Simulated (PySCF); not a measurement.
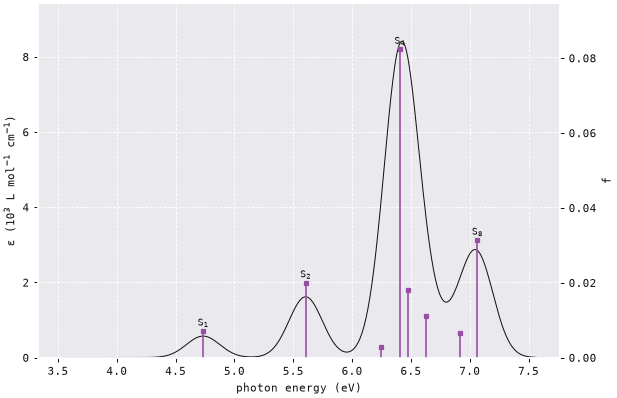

Computed absorption of C₃H₉BrSeSi, SMILES CCC[Se][SiH2]Br. Vertical TDDFT excitations, CAM-B3LYP/def2-SVPD with PySCF 2.14.0, at a GFN2-xTB geometry (no frequency check), gas phase. Only the first 8 singlet excitations are included; each is broadened by a Gaussian of 1/e half-width 0.20 eV. Sticks give oscillator strengths (right axis).

Which of the computed transitions is the brightest, and what character does the calculation give it?

S4 at 6.41 eV (194 nm), f = 0.082, mixed, the largest part being HOMO−1 → LUMO (46 %).

Where is the maximum of the broadened curve, and how high is it?

At about 6.4 eV (193 nm), with ε near 8400 L mol⁻¹ cm⁻¹.

Where is the lowest singlet, and is it bright?

S1 lies at 4.73 eV (262 nm) with f = 0.007, mainly HOMO → LUMO (87 %); it is weak.

Known limits of this run: the tight-binding geometry is rougher than a DFT one and adds to the error; spin-orbit coupling is left out, and with Se and Br it can shift these levels and split any degenerate set; one conformer of a flexible molecule; core orbitals are frozen in the response.

Timing: the TDDFT CAM-B3LYP/def2-SVPD run behind this (15 atoms in its input) needed 2.1 min on one thread of Arm Neoverse N1, with a peak memory of 1.1 GiB. The host was shared with other jobs.
